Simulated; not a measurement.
# Simulated STM of Ag(221), part 2 of 3

What would an STM show on Ag(221) at several biases?

Plane-wave DFT, PBEsol, built-in PAW (the session's first sound run).

So far, work function, upper face (eV): step 2 (relaxation) 4.38.

## Step 3: Band densities for the images

This step: plane-wave DFT, PBEsol, built-in PAW; Tersoff-Hamann images.

In the Tersoff-Hamann model the current follows the density of the states between the Fermi level and the bias, at the tip's place. That density is a faint tail, so the mesh is dense, empty bands are added and converged tightly, and narrow windows give the spectrum.

File input.yaml:

```yaml
crystal:
  lattice:
    - [2.89206674, 0.0, 0.0]
    - [0.0, 8.67620021, 0.0]
    - [0.0, 0.0, 25.8616666667]
  atoms:
    - { symbol: Ag, position: [0.5, 0.83333333, 0.3286717793] }
    - { symbol: Ag, position: [0.0, 0.11111111, 0.3550299671] }
    - { symbol: Ag, position: [0.5, 0.38888889, 0.3813881549] }
    - { symbol: Ag, position: [0.0, 0.66666667, 0.4077463427] }
    - { symbol: Ag, position: [0.5, 0.9429077365, 0.4322884347] }
    - { symbol: Ag, position: [0.0, 0.2223370588, 0.4580658093] }
    - { symbol: Ag, position: [0.5, 0.5027880096, 0.4847024815] }
    - { symbol: Ag, position: [0.0, 0.7783098086, 0.5110159897] }
    - { symbol: Ag, position: [0.5, 0.0564341137, 0.5348810076] }
    - { symbol: Ag, position: [0.0, 0.3357045321, 0.559952608] }
    - { symbol: Ag, position: [0.5, 0.6183317065, 0.5902263398] }
    - { symbol: Ag, position: [0.0, 0.8928467344, 0.6136737217] }
    - { symbol: Ag, position: [0.5, 0.1648363189, 0.6377340801] }
    - { symbol: Ag, position: [0.0, 0.4359195863, 0.6606101415] }
kpoints:
  mp_grid: { grid: [20, 8, 1] }
hamiltonian:
  xc: pbesol
scf:
  occupations: { method: fermi_dirac, width: 0.05 }
  convergence: { dr2_threshold: 1.0e-09 }
  n_extra_bands: 28
efield:
  axis: 3
  dipole_correction: true
  ramp_position: 0.97
  ramp_width: 0.06
output:
  band_densities:
    - { e_range: [-0.3, 0] }
    - { e_range: [-1.0, 0] }
    - { e_range: [-2.0, 0] }
    - { e_range: [0, 0.3] }
    - { e_range: [0, 1.0] }
    - { e_range: [0, 2.0] }
    - { e_range: [-2.0, -1.8] }
    - { e_range: [-1.8, -1.6] }
    - { e_range: [-1.6, -1.4] }
    - { e_range: [-1.4, -1.2] }
    - { e_range: [-1.2, -1.0] }
    - { e_range: [-1.0, -0.8] }
    - { e_range: [-0.8, -0.6] }
    - { e_range: [-0.6, -0.4] }
    - { e_range: [-0.4, -0.2] }
    - { e_range: [-0.2, 0.0] }
    - { e_range: [0.0, 0.2] }
    - { e_range: [0.2, 0.4] }
    - { e_range: [0.4, 0.6] }
    - { e_range: [0.6, 0.8] }
    - { e_range: [0.8, 1.0] }
    - { e_range: [1.0, 1.2] }
    - { e_range: [1.2, 1.4] }
    - { e_range: [1.4, 1.6] }
    - { e_range: [1.6, 1.8] }
    - { e_range: [1.8, 2.0] }
  band_residual_tolerance: 0.0001
  dos: { projected: true, e_range: [-5, 4] }
  write_potential: true
  write_density: true
  volumetric_format: npy
```

Launch:

```
dft run input.yaml --threads 8 --pin off --max-ram 12288MiB --backend cpu --events-out ev --progress --plain --runs-dir out
```

Numbers of over 12 decimals in the logs are rounded to 6 here.

What it wrote:

```text
[...]
Crystal: 14 atoms, lattice volume = 648.925 Å³
Basis set: ecut = 420 eV, 12699 PW (Γ)
Bands: 161, of which v1, the nominal top of the filled ones, is band 133 counted from 1 (132 counted from 0)
Symmetry: 2 space group operations
[...]
k-points: 55 of 160 (time reversal used)
[...]
SCF iter   1: F=—  HF=-105307.899571 eV  |F-HF|=—  |Δ(HF+E_count)|=         —  Δρ=5.39e-3  dr2=1.91e-1  ethr=1.77e-3  p=-0.009 e·Å  D=-2.54e-3 V/Å  ΔV_dip=0.07 eV  dr2_dipole=7.67e-4  V_vac-E_F(+/−)=4.42/4.35 eV  ⟨swp⟩=6.9  Hψ=35666  notcnv=0  defer=659
[...]
SCF iter  10: F=-105307.861443 eV  HF=-105307.861443 eV  |F-HF|=0.00e0  |Δ(HF+E_count)|=  2.62e-10  Δρ=1.12e-7  dr2=7.30e-11  ethr=1.00e-12  p=-0.005 e·Å  D=-1.49e-3 V/Å  ΔV_dip=0.04 eV  dr2_dipole=2.94e-13  V_vac-E_F(+/−)=4.39/4.35 eV  ⟨swp⟩=19.9  Hψ=41414  notcnv=0
SCF 1 converged in 10 iterations: F = -105307.861443 eV  dr2 = 7.30e-11
[...]
SCF converged after 10 iterations
Free energy (F): -105307.861443 eV
[...]
Internal energy: -105307.822771 eV  (E = F + TS)
E sigma→0 (E₀):  -105307.842107 eV
Entropy (-TS):   -0.038672 eV (-2.762 meV/atom)
Fermi energy:    3.577757 eV
Dipole field:    D = -0.001494 V/Å  (p = -0.005357 e·Å, saw-weighted, corrected)
Work function:   Φ+ = 4.3912 eV   Φ− = 4.3526 eV
[...]
--- Band table (eV; the first three rows and the last of 55) ---
  k-point 0: bands = [... 129 lower, 0.8245, 0.9040, 0.9068, 1.1277, 1.9312, 2.6999, 3.1822, 3.9426, ... 24 higher]
  k-point 1: bands = [... 129 lower, 0.8210, 0.8645, 0.8932, 1.3889, 1.8679, 2.6412, 3.3937, 3.8955, ... 24 higher]
  k-point 2: bands = [... 129 lower, 0.8195, 0.8614, 1.1405, 1.6308, 1.9826, 2.6576, 3.5767, 3.8594, ... 24 higher]
  k-point 54: bands = [... 129 lower, 3.4022, 4.2200, 4.2232, 4.2698, 4.2819, 5.1502, 5.1852, 5.8232, ... 24 higher]
--- Band densities, each state counted as filled ---
  window                                       electrons  max residual (eV)  cut levels
  e_range: [-0.3, 0]                            0.900000             4.4e-6           0
  e_range: [-1, 0]                              3.650000             4.4e-6           0
  e_range: [-2, 0]                              6.850000             4.4e-6           0
  e_range: [0, 0.3]                             1.312500             1.9e-5           0
  e_range: [0, 1]                               4.537500             3.1e-5           0
  e_range: [0, 2]                               9.200000             3.1e-5           0
  e_range: [-2, -1.8]                           0.575000             1.6e-6           0
  e_range: [-1.8, -1.6]                         0.762500             2.3e-6           0
  e_range: [-1.6, -1.4]                         0.500000             1.9e-6           0
  e_range: [-1.4, -1.2]                         0.800000             1.5e-6           0
  e_range: [-1.2, -1]                           0.562500             9.8e-7           0
  e_range: [-1, -0.8]                           0.750000             2.2e-6           0
  e_range: [-0.8, -0.6]                         0.537500             2.2e-6           0
  e_range: [-0.6, -0.4]                         0.725000             1.9e-6           0
  e_range: [-0.4, -0.2]                         0.937500             2.2e-6           0
  e_range: [-0.2, 0]                            0.700000             4.4e-6           0
  e_range: [0, 0.2]                             0.912500             1.8e-5           0
  e_range: [0.2, 0.4]                           0.737500             2.5e-5           0
  e_range: [0.4, 0.6]                           1.000000             2.7e-5           0
  e_range: [0.6, 0.8]                           0.912500             2.8e-5           0
  e_range: [0.8, 1]                             0.975000             3.1e-5           0
  e_range: [1, 1.2]                             0.800000             2.0e-5           0
  e_range: [1.2, 1.4]                           0.687500             1.7e-5           0
  e_range: [1.4, 1.6]                           0.900000             3.0e-5           0
  e_range: [1.6, 1.8]                           1.287500             2.1e-5           0
  e_range: [1.8, 2]                             0.987500             1.9e-5           0
```

It took 4.7 min on 8 threads of Arm Neoverse N1, shared host; peak memory 7.5 GiB; 37 min of CPU time.

Numbers from this step:

| Property | Result |
| --- | --- |
| energy at zero smearing | -105307.8421 eV |
| work function, upper face | 4.391 eV |
| work function, lower face | 4.353 eV |
| dipole along the normal | -0.005357 e·Å |
| decay constant at -0.3 V | 1.128 Å⁻¹ |
| decay constant at -1 V | 1.164 Å⁻¹ |
| decay constant at -2 V | 1.196 Å⁻¹ |
| decay constant at +0.3 V | 1.124 Å⁻¹ |
| decay constant at +1 V | 1.037 Å⁻¹ |
| decay constant at +2 V | 0.9462 Å⁻¹ |
| step between the vacuum levels | 0.03862 eV |

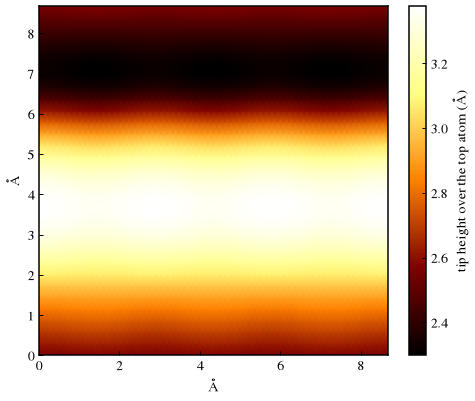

Tip height over the top atom over a1 and a2. Constant current at the density 5.956e-05 e/Å^3, sample bias +0.3 V. The cell is repeated, with its origin at the lower left corner.

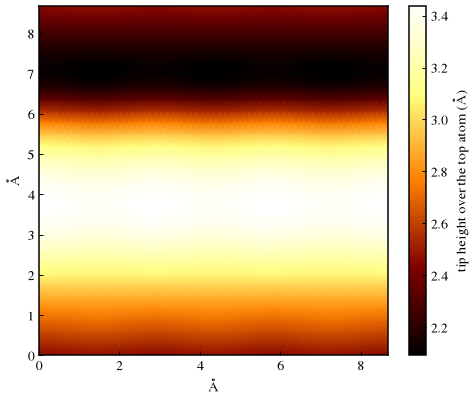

Tip height over the top atom over a1 and a2. Constant current at the density 8.608e-04 e/Å^3, sample bias +2 V. The cell is repeated, with its origin at the lower left corner.

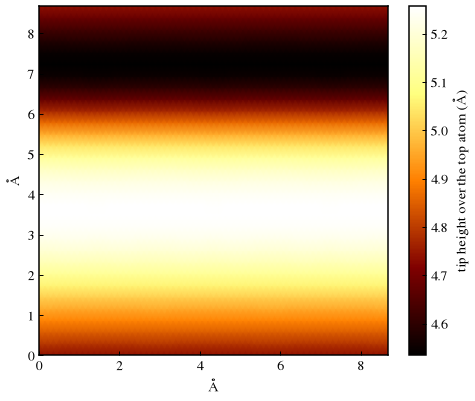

Tip height over the top atom over a1 and a2. Constant current at the density 3.472e-07 e/Å^3, sample bias -0.3 V. The cell is repeated, with its origin at the lower left corner.

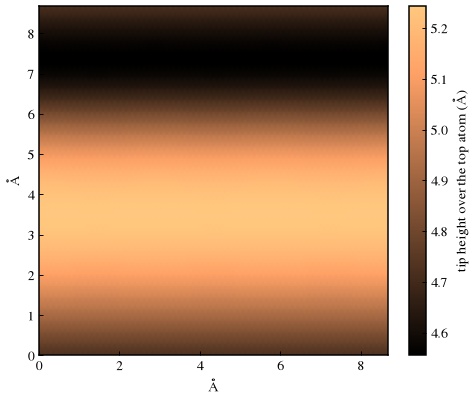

Tip height over the top atom over a1 and a2. Constant current at the density 1.359e-06 e/Å^3, sample bias -2 V. The cell is repeated, with its origin at the lower left corner.

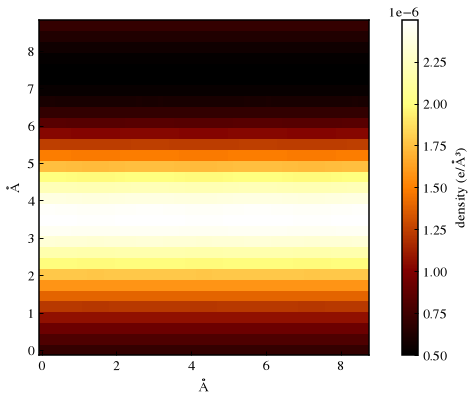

Density over a1 and a2. Constant height 5 Å over the top atom, sample bias -2 V. The cell is repeated, with its origin at the lower left corner.

Table of local density of states 4 A over the top atom by energy, zero at the Fermi level; values in e/(Å³ eV):

| energy (eV) | mean over the cell | over Ag (atom 14) |
| --- | --- | --- |
| -1.90 | 2.8e-6 | 6.7e-6 |
| -1.70 | 5.2e-6 | 1.2e-5 |
| -1.50 | 3.2e-6 | 7.1e-6 |
| -1.30 | 3.5e-6 | 8.1e-6 |
| -1.10 | 4.8e-6 | 1.1e-5 |
| -0.90 | 9.4e-6 | 1.7e-5 |
| -0.70 | 1.0e-5 | 1.7e-5 |
| -0.50 | 6.6e-6 | 1.4e-5 |
| -0.30 | 1.9e-5 | 3.6e-5 |
| -0.10 | 1.1e-5 | 2.2e-5 |
| 0.10 | 2.1e-5 | 4.4e-5 |
| 0.30 | 3.3e-5 | 7.3e-5 |
| 0.50 | 4.5e-5 | 9.0e-5 |
| 0.70 | 5.1e-5 | 9.4e-5 |
| 0.90 | 5.4e-5 | 1.0e-4 |
| 1.10 | 4.3e-5 | 7.6e-5 |
| 1.30 | 4.7e-5 | 8.2e-5 |
| 1.50 | 3.3e-5 | 5.2e-5 |
| 1.70 | 1.5e-4 | 3.8e-4 |
| 1.90 | 1.8e-4 | 4.1e-4 |

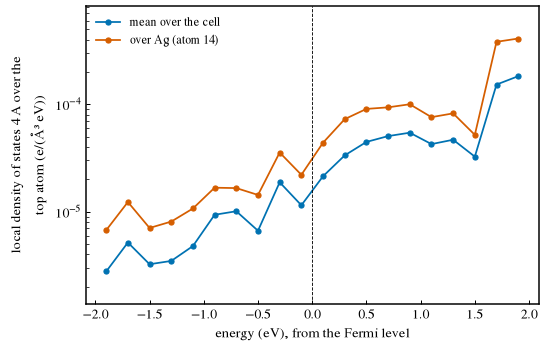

Local density of states 4 A over the top atom, plotted against energy.

States from -0.3 to 0 eV. Table of planar mean of the window's density by height over the top atom:

| height over the top atom (Å) | planar mean of the window's density (e/Å³) |
| --- | --- |
| 1.50 | 6.8e-4 |
| 1.75 | 4.3e-4 |
| 2.00 | 2.6e-4 |
| 2.25 | 1.6e-4 |
| 2.50 | 9.2e-5 |
| 2.75 | 5.4e-5 |
| 3.00 | 3.2e-5 |
| 3.25 | 1.8e-5 |
| 3.50 | 1.0e-5 |
| 3.75 | 6.0e-6 |
| 4.00 | 3.4e-6 |
| 4.25 | 1.9e-6 |
| 4.50 | 1.1e-6 |
| 4.75 | 6.2e-7 |
| 5.00 | 3.5e-7 |
| 5.25 | 2.0e-7 |
| 5.50 | 1.1e-7 |
| 5.75 | 6.2e-8 |
| 6.00 | 3.5e-8 |
| 6.25 | 2.0e-8 |
| 6.50 | 1.1e-8 |
| 6.75 | 6.1e-9 |
| 7.00 | 3.4e-9 |

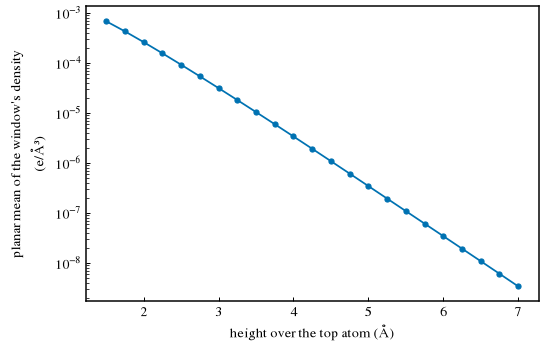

Planar mean of the window's density against height over the top atom.

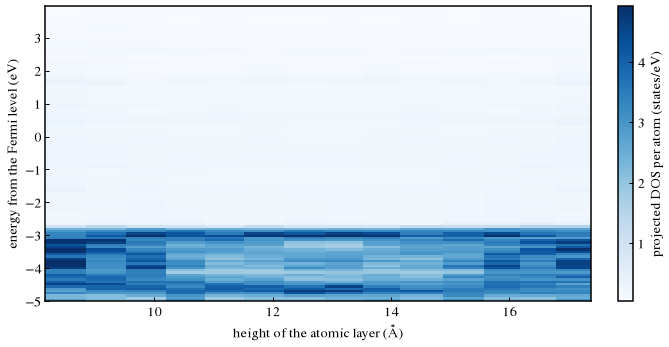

Projected DOS per atom over height of the atomic layer and energy from the Fermi level. Layers: Ag Ag Ag Ag Ag Ag Ag Ag Ag Ag Ag Ag Ag Ag from below.

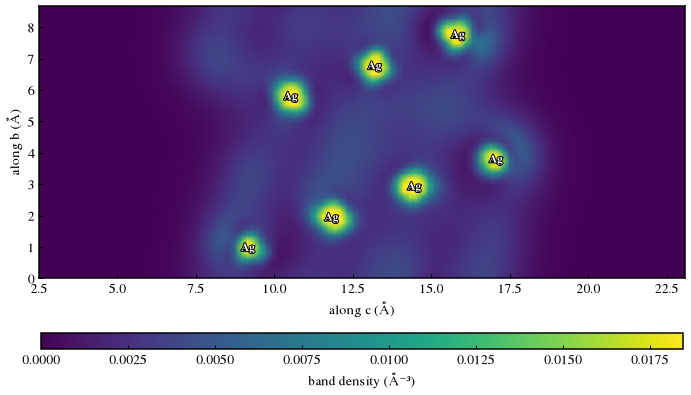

Band density in the cb plane at fractional x = 0.000, with atoms of Ag within 0.2 Å of it. The far vacuum is left out of the map.

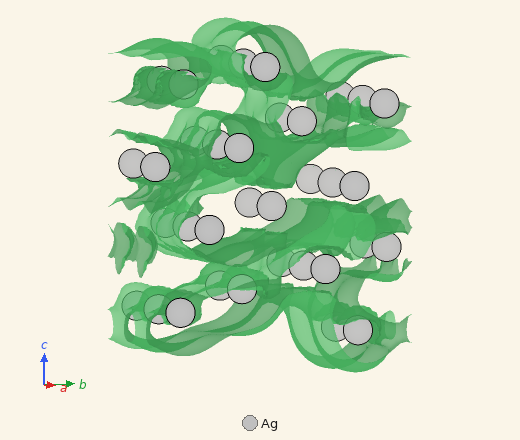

Surface of band density = 0.0027 Å⁻³, which holds about 70 % of the integral of its size. 2×1×1 cells are drawn.

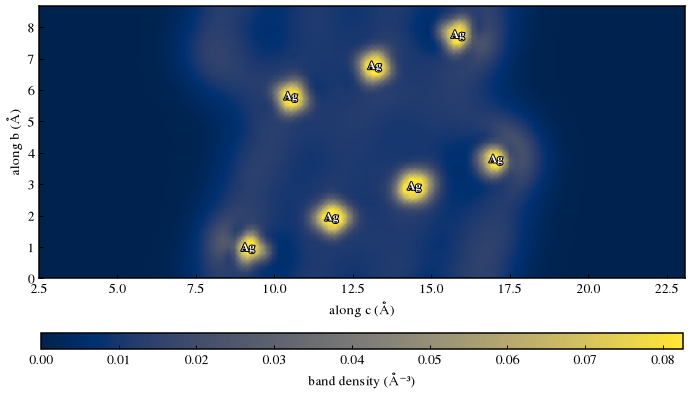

Band density in the cb plane at fractional x = 0.000, with atoms of Ag within 0.2 Å of it. The far vacuum is left out of the map.

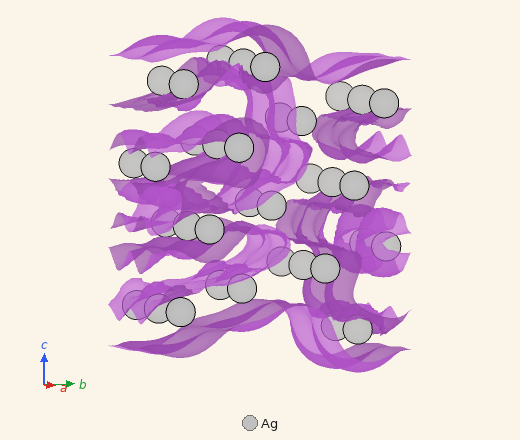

Surface of band density = 0.011 Å⁻³, which holds about 70 % of the integral of its size. 2×1×1 cells are drawn.

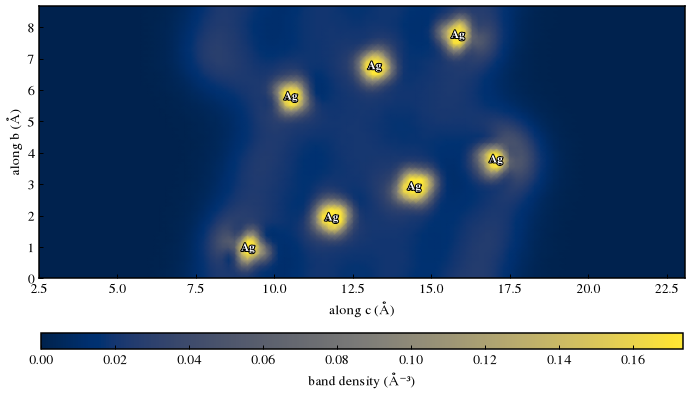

Band density in the cb plane at fractional x = 0.000, with atoms of Ag within 0.2 Å of it. The far vacuum is left out of the map.

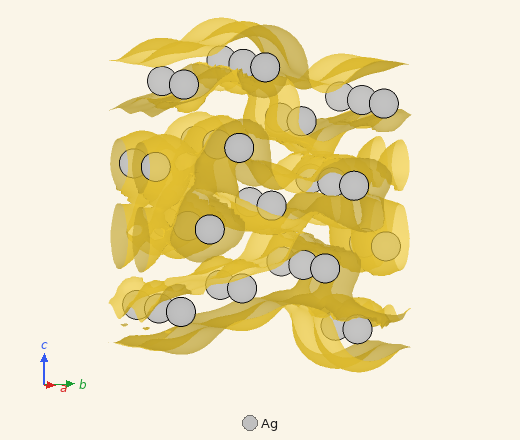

Surface of band density = 0.02 Å⁻³, which holds about 70 % of the integral of its size. 2×1×1 cells are drawn.

By hand: a state at energy E under a flat barrier decays with κ = 0.512 √(barrier in eV) Å⁻¹. For the window at +0.3 V the mean barrier is 4.39 − (+0.15) = 4.24 eV, so κ = 1.06 Å⁻¹ for states at the zone centre; the fit gives 1.12 Å⁻¹. It is larger, as for states with momentum along the surface, which decay faster.

Over the biases and setpoints the corrugation runs from 0.62 to 1.4 Å.

## Step 4: Another functional: hamiltonian.xc = "rpbe"

This step: plane-wave DFT, RPBE, built-in PAW; Tersoff-Hamann images, but for the change named below.

The geometry is kept and the functional is RPBE; other changes against the main runs: but for the change named below files.

input.yaml, the sections that differ from step 3:

```yaml
hamiltonian:
  xc: rpbe
output:
  band_densities: [{ e_range: [-1.0, 0] }, { e_range: [0, 1.0] }]
  write_potential: true
  write_density: true
  volumetric_format: npy
# crystal, kpoints, scf, efield: as in step 3
```

What it wrote:

```text
[...]
Crystal: 14 atoms, lattice volume = 648.925 Å³
Basis set: ecut = 420 eV, 12699 PW (Γ)
Bands: 161, of which v1, the nominal top of the filled ones, is band 133 counted from 1 (132 counted from 0)
Symmetry: 2 space group operations
[...]
k-points: 55 of 160 (time reversal used)
[...]
SCF iter   1: F=—  HF=-106376.958303 eV  |F-HF|=—  |Δ(HF+E_count)|=         —  Δρ=3.66e-3  dr2=9.49e-2  ethr=1.77e-3  p=-0.009 e·Å  D=-2.54e-3 V/Å  ΔV_dip=0.07 eV  dr2_dipole=6.65e-4  V_vac-E_F(+/−)=4.11/4.05 eV  ⟨swp⟩=6.7  Hψ=35215  notcnv=0  defer=692
[...]
SCF iter  10: F=-106376.955521 eV  HF=-106376.955521 eV  |F-HF|=2.47e-10  |Δ(HF+E_count)|=   1.59e-9  Δρ=1.59e-7  dr2=2.25e-10  ethr=1.00e-12  p=-0.005 e·Å  D=-1.34e-3 V/Å  ΔV_dip=0.03 eV  dr2_dipole=9.09e-13  V_vac-E_F(+/−)=4.08/4.04 eV  ⟨swp⟩=15.0  Hψ=36888  notcnv=0
SCF 1 converged in 10 iterations: F = -106376.955521 eV  dr2 = 2.25e-10
[...]
SCF converged after 10 iterations
Free energy (F): -106376.955521 eV
[...]
Internal energy: -106376.916973 eV  (E = F + TS)
E sigma→0 (E₀):  -106376.936247 eV
Entropy (-TS):   -0.038548 eV (-2.753 meV/atom)
Fermi energy:    3.916116 eV
Dipole field:    D = -0.001342 V/Å  (p = -0.004812 e·Å, saw-weighted, corrected)
Work function:   Φ+ = 4.0770 eV   Φ− = 4.0423 eV
[...]
--- Band table (eV; the first three rows and the last of 55) ---
  k-point 0: bands = [... 129 lower, 1.0421, 1.1241, 1.2205, 1.4282, 2.2461, 3.0392, 3.5145, 4.2559, ... 24 higher]
  k-point 1: bands = [... 129 lower, 1.0382, 1.1109, 1.1545, 1.7183, 2.1807, 2.9764, 3.7320, 4.2141, ... 24 higher]
  k-point 2: bands = [... 129 lower, 1.0799, 1.1011, 1.4477, 1.9446, 2.3208, 2.9919, 3.9040, 4.2104, ... 24 higher]
  k-point 54: bands = [... 129 lower, 3.7344, 4.5660, 4.5691, 4.6236, 4.6348, 5.5252, 5.5592, 6.1746, ... 24 higher]
--- Band densities, each state counted as filled ---
  window                                       electrons  max residual (eV)  cut levels
  e_range: [-1, 0]                              3.625000             3.0e-6           0
  e_range: [0, 1]                               4.637500             4.6e-4           0
```

It took 4.4 min on 8 threads; peak memory 7.5 GiB.

Numbers from this step:

| Item | Value |
| --- | --- |
| energy at zero smearing | -106376.9362 eV |
| work function, upper face | 4.077 eV |
| work function, lower face | 4.042 eV |
| dipole along the normal | -0.004812 e·Å |
| decay constant at -1 V | 1.113 Å⁻¹ |
| decay constant at +1 V | 0.9754 Å⁻¹ |
| step between the vacuum levels | 0.03469 eV |

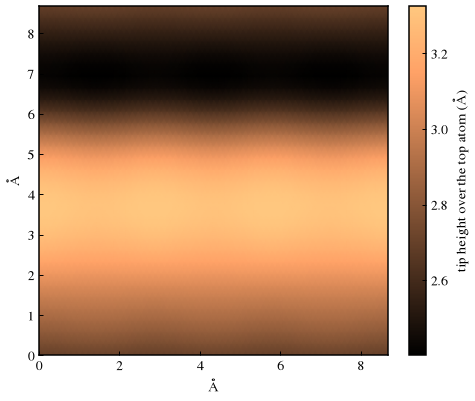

Tip height over the top atom over a1 and a2. Constant current at the density 1.457e-04 e/Å^3, sample bias -1 V. The cell is repeated, with its origin at the lower left corner.

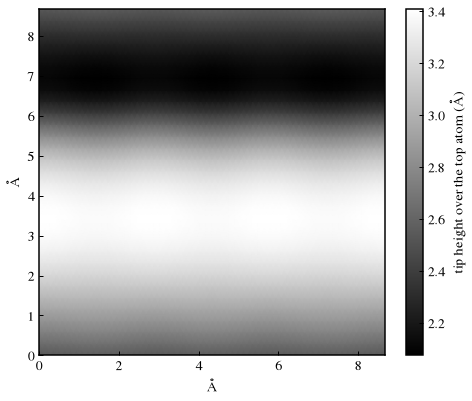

Tip height over the top atom over a1 and a2. Constant current at the density 4.454e-04 e/Å^3, sample bias +1 V. The cell is repeated, with its origin at the lower left corner.

The work function comes to 4.08 eV, -0.31 eV from the first level.

[end of part 2 of 3]

[Logs are printed without paths, hosts, clocks, repeated set-up lines and the standing remarks that a program may print on its own settings, such as how far it seeks lower states.]

[Hosts, paths, dates, database ids (printed as entryN), source tags and the programs' standing remarks are cut or masked in the printed files.]
